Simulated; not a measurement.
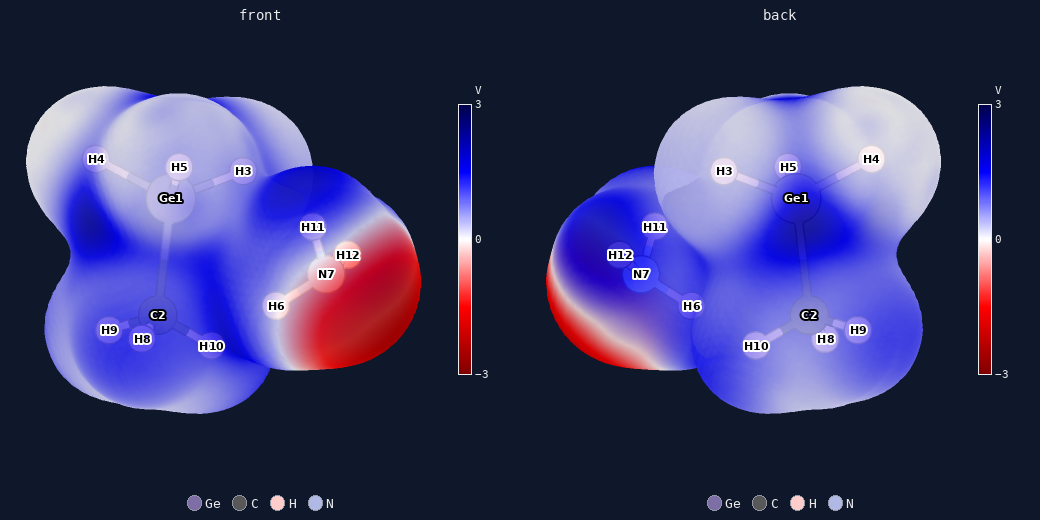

The picture shows: CH₆Ge···NH₃. The electrostatic potential painted on the density surface at 0.004 e/bohr³, seen from the front and from behind; the colour scale runs from red (negative) to blue (positive).

Not at a stationary point (largest force 0.6 eV/Å).

The calculation used UHF/def2-SVP.

```csv
atom,x (Å),y (Å),z (Å)
Ge,-0.9306,0.8063,0.3804
C,0.0364,-0.6492,1.2768
H,-1.7723,0.2872,-0.7938
H,-1.8940,1.4577,1.3905
H,0.0133,1.9093,-0.1152
H,1.2339,-0.5578,-0.7773
N,1.1679,-0.3686,-1.7652
H,1.0520,-0.3467,1.5363
H,-0.4781,-0.9049,2.2044
H,0.0835,-1.5508,0.6680
H,1.2039,0.6235,-1.9061
H,0.2840,-0.7059,-2.0984
```

Q: Describe the electrostatic potential map.

A: The most negative region (about −2.4 V, or −55 kcal/mol for a unit charge) lies over N7, the most positive (about +2.1 V, or +48 kcal/mol for a unit charge) over Ge1. N7 is a likely acceptor of a hydrogen bond.

Run time: the run behind this (12 atoms in its input) took 28 s (wall time) on 2 threads of Intel Xeon at 2.8 GHz (Skylake/Cascade Lake), with a peak memory of 0.33 GiB. The host was shared, so the time is rough. The program was a development build.
